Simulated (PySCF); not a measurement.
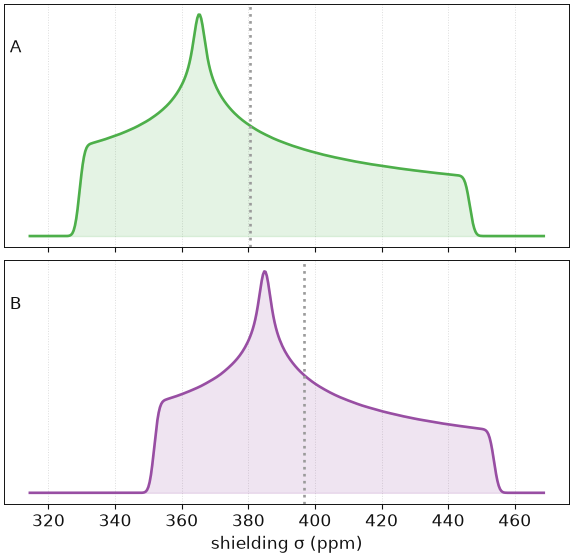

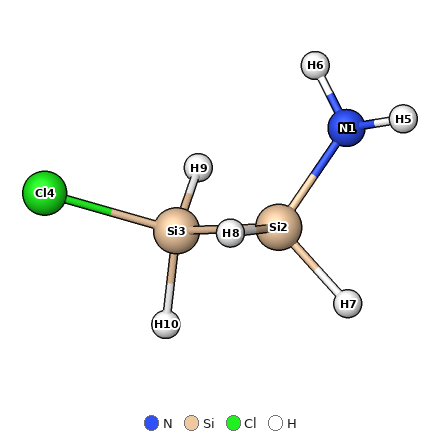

Static powder patterns (²⁹Si) from GIAO shielding tensors of Si₂NH₆Cl, SMILES N[SiH2][SiH2]Cl, PBE0/pcSseg-1 in PySCF, at a GFN2-xTB geometry (no frequency check); absolute shielding, one fixed geometry of the isolated molecule without any motion, no dipolar terms. The dotted line is the isotropic value; skew is 3(σiso − σ22)/span.

Question: The panels belong to Si2 and Si3. Which is which?

Answer: panel A: Si3, σ11, σ22, σ33 = 329, 365, 447 ppm, isotropic 380, span 117 ppm, skew 0.39; panel B: Si2, σ11, σ22, σ33 = 352, 385, 454 ppm, isotropic 397, span 102 ppm, skew 0.35.

Note: the tight-binding geometry is rougher than a DFT one and adds to the error; one conformer of a flexible molecule.

Run time: the PBE0/pcSseg-1 NMR shielding run behind this (10 atoms in its input) took 8.1 s (wall time) on one thread of Arm Neoverse V1, with a peak memory of 0.56 GiB. The host was shared with other jobs, which can slow a run.
